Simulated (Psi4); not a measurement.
**SiN2H5OF (SMILES N[Si](N)(O)F): a chain of runs**

Wanted: a series of 15 runs (CAM-B3LYP/def2-SVP, UCAM-B3LYP/def2-SVP) of FH5N2OSi and its partners. 

The calculation is run with Psi4 1.11.

## (1) The molecule

SiN2H5OF: 10 atoms, total charge 0, spin state singlet. SMILES: `N[Si](N)(O)F`. Geometry: relaxed at PBE0-D4/def2-TZVP. This is one conformer, not always the lowest.

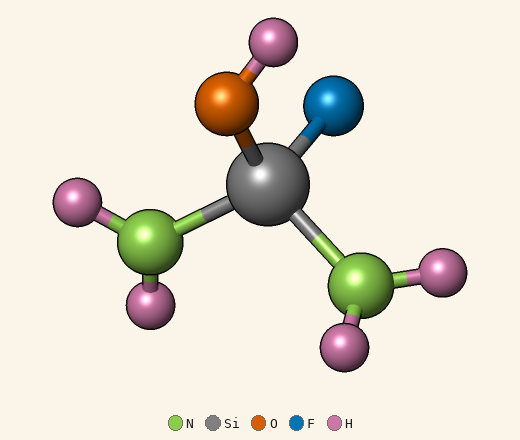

Viewed from a chosen angle; nitrogen green, silicon grey, oxygen orange, fluorine blue, hydrogen pink.

## (2) A single-point energy at CAM-B3LYP/def2-SVP (density fitting) (run 1)

calc.dat

```
memory 1600 mb

molecule system {
  0 1
  N     -0.415800     1.495400    -0.024800
  Si     0.063400    -0.096400    -0.298300
  N     -0.488700    -1.065100     0.977800
  O      1.671000     0.022600    -0.585100
  F     -0.553900    -0.827100    -1.586600
  H     -1.328300     1.723100     0.327300
  H      0.046600     2.272000    -0.464100
  H     -0.741200    -2.027100     0.831100
  H     -0.238900    -0.873700     1.932500
  H      2.068800    -0.674900    -1.106900
  symmetry c1
}

set {
  basis def2-SVP
}

energy('cam-b3lyp')
```

Started as:

```bash
$ psi4 -n 1 calc.dat calc.out
```

calc.out, cut to the lines that bear on the results:

```text
[...]
  Running in c1 symmetry.
[...]
  Nuclear repulsion =  266.084717524050177
[...]
  Multiplicity = 1
[...]
  Nalpha       = 25
  Nbeta        = 25
[...]
    Number of basis functions: 99
[...]
   @DF-RKS iter   1:  -576.40453624071029   -2.68294e-01   1.06899e-02 DIIS/ADIIS
[...]
   @DF-RKS iter   8:  -576.85012924410489   -8.10974e-09   9.49050e-07 DIIS
[...]
    Orbital Energies [Eh]
    ---------------------
    Doubly Occupied:
       1A    -66.237068     2A    -24.721819     3A    -19.191648
       4A    -14.368013     5A    -14.366511     6A     -5.393877
       7A     -3.758733     8A     -3.756598     9A     -3.755601
      10A     -1.217487    11A     -1.058617    12A     -0.919960
      13A     -0.898019    14A     -0.629311    15A     -0.575349
      16A     -0.562013    17A     -0.534180    18A     -0.513160
      19A     -0.503923    20A     -0.478366    21A     -0.450431
      22A     -0.414638    23A     -0.392904    24A     -0.325584
      25A     -0.322932
[...]
  @DF-RKS Final Energy:  -576.85012924410489
   => Energetics <=
    Nuclear Repulsion Energy =            266.0847175240501770
    One-Electron Energy =               -1326.5912580600936508
    Two-Electron Energy =                 525.2393686114234015
    DFT Exchange-Correlation Energy =     -41.5829573194847129
    Empirical Dispersion Energy =           0.0000000000000000
    VV10 Nonlocal Energy =                  0.0000000000000000
    Total Energy =                       -576.8501292441048918
[...]
 Multipole Moments:
 ------------------------------------------------------------------------------------
     Multipole            Electronic (a.u.)      Nuclear  (a.u.)        Total (a.u.)
 ------------------------------------------------------------------------------------
 L = 1.  Multiply by 2.5417464519 to convert [e a0] to [Debye]
 Dipole X            :         -0.1438769            0.1529633            0.0090864
 Dipole Y            :         -1.7630029            1.6250527           -0.1379501
 Dipole Z            :         -3.7754061            4.2022754            0.4268693
 Magnitude           :                                                    0.4486984
[...]
```

Wall time 7.2 s (1 thread of Intel Xeon 6975P-C (Granite Rapids), shared host); peak memory 0.8 GiB.

## (3) The distorted shape: a single-point energy at CAM-B3LYP/def2-SVP (density fitting) (run 2)

job.py

```python
import psi4

psi4.set_memory(1600000000)
psi4.set_num_threads(1)
psi4.core.set_output_file('fh5n2osi.out', False)

mol = psi4.geometry("""
0 1
N     -0.552671     1.529554     0.028013
Si    -0.073471    -0.062246    -0.245487
N     -0.625571    -1.030946     1.030613
O      1.534129     0.056754    -0.532287
F     -0.690771    -0.792946    -1.533787
H     -1.328300     1.723100     0.327300
H     -0.090271     2.306154    -0.411287
H     -0.878071    -1.992946     0.883913
H     -0.375771    -0.839546     1.985313
H      1.931929    -0.640746    -1.054087
units angstrom
symmetry c1
""")

psi4.set_options({
    'basis': 'def2-SVP',
})

e = psi4.energy("CAM-B3LYP", molecule=mol)
print(f'total energy {e:.8f} hartree = {e * 27.211386:.5f} eV')
```

Started as:

```bash
$ python job.py
```

fh5n2osi.out, cut to the lines that bear on the results:

```text
[...]
  Running in c1 symmetry.
[...]
  Nuclear repulsion =  267.045870436396342
[...]
  Multiplicity = 1
[...]
  Nalpha       = 25
  Nbeta        = 25
[...]
    Number of basis functions: 99
[...]
   @DF-RKS iter   1:  -576.36037241439681   -1.83087e-01   1.08878e-02 DIIS/ADIIS
[...]
   @DF-RKS iter   9:  -576.81943238885901   -4.66764e-09   1.34266e-07 DIIS
[...]
    Orbital Energies [Eh]
    ---------------------
    Doubly Occupied:
       1A    -66.237790     2A    -24.722827     3A    -19.192100
       4A    -14.368965     5A    -14.353711     6A     -5.394711
       7A     -3.759561     8A     -3.757438     9A     -3.756413
      10A     -1.218473    11A     -1.059176    12A     -0.938529
      13A     -0.906981    14A     -0.636439    15A     -0.584410
      16A     -0.565663    17A     -0.542641    18A     -0.519132
      19A     -0.505617    20A     -0.480095    21A     -0.451839
      22A     -0.415271    23A     -0.393578    24A     -0.329217
      25A     -0.323941
[...]
  @DF-RKS Final Energy:  -576.81943238885901
   => Energetics <=
    Nuclear Repulsion Energy =            267.0458704363963420
    One-Electron Energy =               -1328.2783925444241504
    Two-Electron Energy =                 526.0530903187750482
    DFT Exchange-Correlation Energy =     -41.6400005996063598
    Empirical Dispersion Energy =           0.0000000000000000
    VV10 Nonlocal Energy =                  0.0000000000000000
    Total Energy =                       -576.8194323888590134
[...]
 Multipole Moments:
 ------------------------------------------------------------------------------------
     Multipole            Electronic (a.u.)      Nuclear  (a.u.)        Total (a.u.)
 ------------------------------------------------------------------------------------
 L = 1.  Multiply by 2.5417464519 to convert [e a0] to [Debye]
 Dipole X            :         -0.2231190            0.2758669            0.0527480
 Dipole Y            :         -1.7518592            1.5943841           -0.1574751
 Dipole Z            :         -3.7448846            4.1548519            0.4099673
 Magnitude           :                                                    0.4423278
[...]
```

On the terminal:

```text
total energy -576.81943239 hartree = -15696.05623 eV
```

It took 6.9 s on 1 thread of Intel Xeon 6975P-C (Granite Rapids), shared host; peak memory 0.8 GiB.

Run 3 isn't shown in full; the table further down has it.

## (4) The distorted shape: the energy at CAM-B3LYP/def2-SVP (density fitting) (run 4)

input.inp

```
memory 1.6 GB

molecule molecule1 {
  0 1
  N     -0.26843371     2.69680926    -0.24647698
  Si     0.63712305    -0.31125679    -0.76331707
  N     -0.40619474    -2.14183449     1.64816243
  O      3.67504677    -0.08637938    -1.30529053
  F     -0.52940488    -1.69207967    -3.19785124
  H     -2.51012321     3.25618709     0.61850736
  H      0.60537565     4.16437056    -1.07663366
  H     -0.88335059    -3.95975102     1.37093961
  H      0.06585885    -1.78014091     3.45228397
  H      4.42677982    -1.40446335    -2.29134962
  units bohr
  symmetry c1
}

set basis def2-SVP
set reference rks

result = energy('cam-b3lyp')
```

Started as:

```bash
$ psi4 -n 1 input.inp input.out
```

input.out, cut to the lines that bear on the results:

```text
[...]
  Running in c1 symmetry.
[...]
  Nuclear repulsion =  264.661427205350037
[...]
  Multiplicity = 1
[...]
  Nalpha       = 25
  Nbeta        = 25
[...]
    Number of basis functions: 99
[...]
   @DF-RKS iter   1:  -576.34435903443625   -3.50329e-01   1.07200e-02 ADIIS/DIIS
[...]
   @DF-RKS iter   9:  -576.80736337796054   -7.93477e-09   1.75389e-07 DIIS
[...]
    Orbital Energies [Eh]
    ---------------------
    Doubly Occupied:
       1A    -66.236737     2A    -24.720467     3A    -19.192074
       4A    -14.384145     5A    -14.366196     6A     -5.393376
       7A     -3.758250     8A     -3.756055     9A     -3.755164
      10A     -1.216149    11A     -1.058803    12A     -0.912295
      13A     -0.876377    14A     -0.623452    15A     -0.569834
      16A     -0.556013    17A     -0.524496    18A     -0.503097
      19A     -0.486549    20A     -0.469408    21A     -0.447212
      22A     -0.414367    23A     -0.392457    24A     -0.321423
      25A     -0.320317
[...]
  @DF-RKS Final Energy:  -576.80736337796054
   => Energetics <=
    Nuclear Repulsion Energy =            264.6614272053500372
    One-Electron Energy =               -1323.8930150628793854
    Two-Electron Energy =                 523.9312261297028499
    DFT Exchange-Correlation Energy =     -41.5070016501340646
    Empirical Dispersion Energy =           0.0000000000000000
    VV10 Nonlocal Energy =                  0.0000000000000000
    Total Energy =                       -576.8073633779605416
[...]
 Multipole Moments:
 ------------------------------------------------------------------------------------
     Multipole            Electronic (a.u.)      Nuclear  (a.u.)        Total (a.u.)
 ------------------------------------------------------------------------------------
 L = 1.  Multiply by 2.5417464519 to convert [e a0] to [Debye]
 Dipole X            :          0.0405235           -0.0928521           -0.0523285
 Dipole Y            :         -1.8002260            1.6863919           -0.1138341
 Dipole Z            :         -3.8504208            4.2971262            0.4467054
 Magnitude           :                                                    0.4639420
[...]
```

Run time: 6.9 s. Hardware: 1 thread of Intel Xeon 6975P-C (Granite Rapids), shared host; peak memory 0.8 GiB.

Runs 5 to 14 aren't shown in full; the table further down has their settings and results.

(Part 1 of 2 ends here.)
